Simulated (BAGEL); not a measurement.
# GeSiH5O (SMILES [SiH2][O][GeH3]) at UHF/6-31G(d) (density fitting with qzvpp-jkfit, spherical functions)

What is the energy change on altering one bond length of GeSiH5O at UHF/6-31G* (density fitting with qzvpp-jkfit, spherical functions)? 

The results are computed with BAGEL 1.2.2.

2 further runs of the same task are left out: 1 that didn't finish, 1 set aside as unsound or not needed.

## Step 1: The system as given

The species is GeSiH5O (8 atoms), meant as a doublet with charge 0. As SMILES, `[SiH2][O][GeH3]`. The shape is that of a PBE0-D4/def2-TZVP optimisation. This is one conformer, not always the lowest.

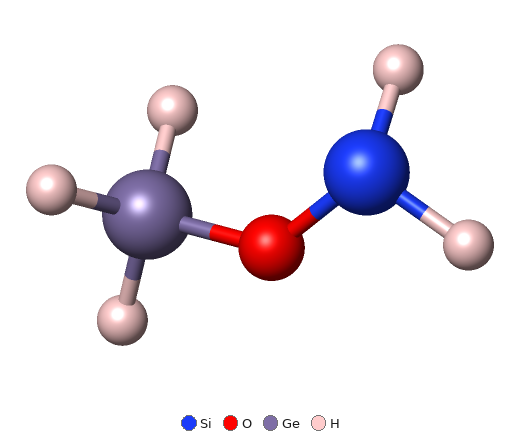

The structure, seen from a chosen angle (silicon blue, oxygen red, germanium purple, hydrogen pink).

## Step 2: A single-point energy at UHF/6-31G(d) (density fitting with qzvpp-jkfit, spherical functions)

File calc.json:

```json
{ "bagel": [

{
  "title": "molecule",
  "basis": "6-31gs.json",
  "df_basis": "qzvpp-jkfit",
  "angstrom": true,
  "geometry": [
    { "atom": "Si", "xyz": [      -0.550600,       1.206300,      -1.211300 ] },
    { "atom": "O", "xyz": [      -0.346600,      -0.291400,      -0.586500 ] },
    { "atom": "Ge", "xyz": [       0.665200,      -0.969000,       0.712400 ] },
    { "atom": "H", "xyz": [      -1.828800,       1.215500,      -1.979900 ] },
    { "atom": "H", "xyz": [      -0.604100,       2.231300,      -0.119900 ] },
    { "atom": "H", "xyz": [       0.649600,       0.011800,       1.896300 ] },
    { "atom": "H", "xyz": [       2.086900,      -1.150300,       0.160500 ] },
    { "atom": "H", "xyz": [       0.020300,      -2.311100,       1.072500 ] }
  ]
},

{ "title": "uhf", "nopen": 1 },

{ "title": "print", "file": "orbitals.molden", "orbitals": true }

]}
```

The basis set 6-31G* is read from a file made from the Basis Set Exchange's data (not shown).

Run with:

```bash
$ BAGEL_NUM_THREADS=1 BAGEL calc.json > calc.out
```

The log of the run:

```text
* using 1 threads per process

  ===============================================================
  ===============================================================

  *** Geometry ***

  { "atom" : "Si", "xyz" : [     -1.040483,      2.279577,     -2.289025 ] },
  { "atom" : "O", "xyz" : [     -0.654979,     -0.550666,     -1.108324 ] },
  { "atom" : "Ge", "xyz" : [      1.257046,     -1.831145,      1.346241 ] },
  { "atom" : "H", "xyz" : [     -3.455931,      2.296962,     -3.741469 ] },
  { "atom" : "H", "xyz" : [     -1.141584,      4.216546,     -0.226578 ] },
  { "atom" : "H", "xyz" : [      1.227566,      0.022299,      3.583488 ] },
  { "atom" : "H", "xyz" : [      3.943669,     -2.173752,      0.303301 ] },
  { "atom" : "H", "xyz" : [      0.038361,     -4.367346,      2.026731 ] },

  Number of auxiliary basis functions:      561

  Since a DF basis is specified, we compute 2- and 3-index integrals:
    o Being stored without compression. Storage requirement is 0.025 GB

  Number of basis functions:       74
  Number of electrons      :       59

    * METHOD: MOLECULE                             0.29

  *** Open-shell HF ***

  === Nuclear Repulsion ===
   254.8029133422

      * DIIS with orbital gradients will be used.

  === UHF iteration (6-31gs.json) ===
      0      -2441.55802888          0.04096591           0.15
      1      -2441.65025858          0.03388283           0.15
      2      -2441.70029392          0.02474969           0.15
      3      -2441.76058924          0.00107723           0.14
      4      -2441.76110980          0.00031541           0.14
      5      -2441.76116893          0.00015836           0.15
      6      -2441.76118686          0.00006379           0.15
      7      -2441.76119209          0.00001599           0.14
      8      -2441.76119274          0.00000574           0.14
      9      -2441.76119284          0.00000285           0.14
     10      -2441.76119287          0.00000120           0.14
     11      -2441.76119287          0.00000043           0.14
     12      -2441.76119287          0.00000018           0.14
     13      -2441.76119287          0.00000009           0.14
     14      -2441.76119287          0.00000005           0.14
     15      -2441.76119287          0.00000002           0.14
     16      -2441.76119287          0.00000001           0.14
     17      -2441.76119287          0.00000000           0.14
    * SCF iteration converged.

    * S^2 (UHF) is 0.7529

    * Permanent dipole moment:
           (   -0.454754,     0.071752,    -0.392477) a.u.

    * METHOD: UHF                                  2.82

    * METHOD: PRINT                                0.01

  ===============================================================
```

It took 3.3 s on 1 thread of Arm Neoverse V2, shared host; peak memory 0.13 GiB.

## Step 3: The distorted shape, same level

File job.json:

```json
{ "bagel": [

{
  "title": "molecule",
  "basis": "6-31gs.json",
  "df_basis": "qzvpp-jkfit",
  "angstrom": "true",
  "geometry": [
    { "atom": "Si", "xyz": [    0.088520,    1.201700,   -0.826988 ] },
    { "atom": "O", "xyz": [    0.292520,   -0.296000,   -0.202188 ] },
    { "atom": "Ge", "xyz": [    1.304320,   -0.973600,    1.096712 ] },
    { "atom": "H", "xyz": [   -1.828800,    1.215500,   -1.979900 ] },
    { "atom": "H", "xyz": [    0.035020,    2.226700,    0.264412 ] },
    { "atom": "H", "xyz": [    1.288720,    0.007200,    2.280612 ] },
    { "atom": "H", "xyz": [    2.726020,   -1.154900,    0.544812 ] },
    { "atom": "H", "xyz": [    0.659420,   -2.315700,    1.456812 ] }
  ]
},
{ "title": "uhf", "nopen": 1 },
{ "title": "print", "file": "orbitals.molden", "orbitals": "true" }

]}
```

The basis set 6-31G* is read from a file made from the Basis Set Exchange's data (not shown).

Run with:

```bash
$ BAGEL_NUM_THREADS=1 BAGEL job.json > job.out
```

The log of the run:

```text
* using 1 threads per process

  ===============================================================
  ===============================================================

  *** Geometry ***

  { "atom" : "Si", "xyz" : [      0.167279,      2.270884,     -1.562781 ] },
  { "atom" : "O", "xyz" : [      0.552783,     -0.559359,     -0.382080 ] },
  { "atom" : "Ge", "xyz" : [      2.464808,     -1.839837,      2.072485 ] },
  { "atom" : "H", "xyz" : [     -3.455931,      2.296962,     -3.741469 ] },
  { "atom" : "H", "xyz" : [      0.066178,      4.207853,      0.499666 ] },
  { "atom" : "H", "xyz" : [      2.435328,      0.013606,      4.309732 ] },
  { "atom" : "H", "xyz" : [      5.151431,     -2.182445,      1.029545 ] },
  { "atom" : "H", "xyz" : [      1.246123,     -4.376039,      2.752976 ] },

  Number of auxiliary basis functions:      561

  Since a DF basis is specified, we compute 2- and 3-index integrals:
    o Being stored without compression. Storage requirement is 0.025 GB

  Number of basis functions:       74
  Number of electrons      :       59

    * METHOD: MOLECULE                             0.29

  *** Open-shell HF ***

  === Nuclear Repulsion ===
   252.2235007159

      * DIIS with orbital gradients will be used.

  === UHF iteration (6-31gs.json) ===
      0      -2441.47625843          0.04084622           0.15
      1      -2441.56718140          0.03470635           0.15
      2      -2441.61880977          0.02571182           0.14
      3      -2441.68428553          0.00109783           0.14
      4      -2441.68604264          0.00039623           0.14
      5      -2441.68682612          0.00031235           0.14
      6      -2441.68736159          0.00030159           0.14
      7      -2441.68778839          0.00029414           0.14
      8      -2441.68889518          0.00023036           0.14
      9      -2441.68943653          0.00011675           0.14
     10      -2441.68956455          0.00004001           0.14
     11      -2441.68959163          0.00002315           0.14
     12      -2441.68959114          0.00001125           0.14
     13      -2441.68959231          0.00000490           0.14
     14      -2441.68959233          0.00000146           0.14
     15      -2441.68959233          0.00000078           0.14
     16      -2441.68959233          0.00000043           0.15
     17      -2441.68959234          0.00000021           0.14
     18      -2441.68959234          0.00000011           0.14
     19      -2441.68959234          0.00000006           0.14
     20      -2441.68959234          0.00000003           0.14
     21      -2441.68959234          0.00000002           0.14
     22      -2441.68959234          0.00000001           0.14
    * SCF iteration converged.

    * S^2 (UHF) is 0.9404

    * Permanent dipole moment:
           (   -0.822102,     0.162808,    -0.794548) a.u.

    * METHOD: UHF                                  3.54

    * METHOD: PRINT                                0.01

  ===============================================================
```

It took 4.2 s on 1 thread of Arm Neoverse V2, shared host; peak memory 0.13 GiB.

## Step 4: What came out

Level: UHF/6-31G* (density fitting with qzvpp-jkfit, spherical functions).

| quantity | value |
| --- | --- |
| first shape: total energy | -2441.76119 Eh |
| first shape: dipole moment | 1.54 D |
| first shape: ⟨S²⟩ | 0.753 |
| distorted shape: total energy | -2441.68959 Eh |
| distorted shape: dipole moment | 2.94 D |
| distorted shape: ⟨S²⟩ | 0.940 |
| energy change with the Si1–H4 bond stretched from 1.492 to 2.237 Å | 1.948 eV |

What this shows: With the Si1–H4 bond stretched from 1.492 to 2.237 Å the energy rises by 1.95 eV (188 kJ/mol). The first shape isn't relaxed at this level, so the change isn't measured from a minimum. ⟨S²⟩ (distorted shape) is 0.94 where a pure doublet has 0.75: the reference is spin-contaminated.
